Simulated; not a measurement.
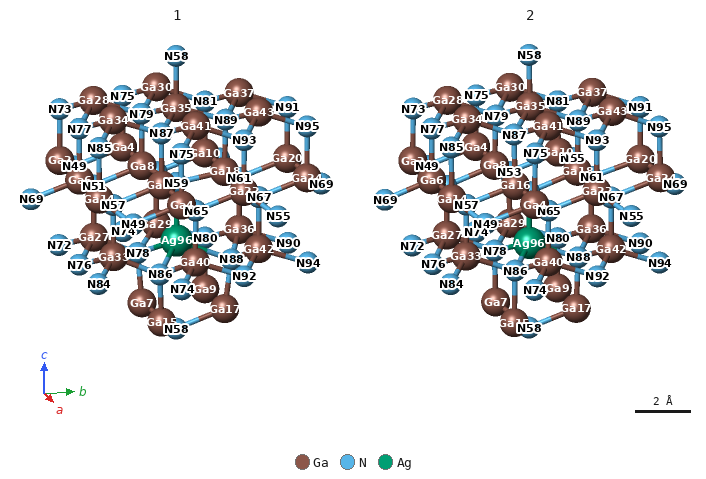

Two geometries of a defect cell of composition Ga47N48Ag (cell charge −2), drawn at one scale. One is the start of a relaxation, the other its converged end. A ball-and-stick model of the atoms within 5.8 Å of the atom that moves most (axes of the cell of the calculation (origin shifted)), seen slightly off an axis.

Computed with an electronic-structure code, DFT, PBEsol, PAW, plane waves. Settings: plane-wave cutoff 420 eV; k-point mesh 1 × 1 × 1; mesh shifted by (0.25, 0.25, 0.25); no spin polarisation; atoms relaxed in a fixed cell; force threshold 0.03 eV/Å; at most 80 steps.

> Which of the two is the end point?

Structure 1 is the relaxed one. After 5 geometry steps the energy has fallen by 3.895 eV per cell of the calculation. Largest force component: 5.5 eV/Å at the start, 0.007 eV/Å at the end. N59 moves most: 0.35 Å along +c. Largest moves by element: N 0.35 Å, Ag 0.09 Å, Ga 0.08 Å. The lattice vectors keep their values. Among the contacts that change: N86–Ag96 1.928 → 2.236 Å, N88–Ag96 1.962 → 2.235 Å, N78–Ag96 1.961 → 2.234 Å, N59–Ag96 1.935 → 2.198 Å. Among the angles between lasting bonds that change: Ga18–N59–Ag96 110.1° → 99.5°, Ga8–N59–Ag96 110.9° → 100.5°, Ga7–N78–Ga29 105.7° → 115.4°. The run may lie on a higher electronic state than the lowest, so the end point isn't shown to be the ground-state structure.

Limits of the set-up: the cell is charged, on a uniform background, and energies carry no finite-size correction.

The PBEsol relaxation behind this (96 atoms in its input) took 6.1 s on one NVIDIA GB200 GPU, with 8 threads of Arm Neoverse V2. The command was `dft run in.yaml --threads 8 --pin off --max-ram 118750MiB --runs-dir r --events-out ev --progress --plain --backend cuda --devices 0, --max-vram 170GiB`. The host was shared, so the time is rough. The program was a development build.
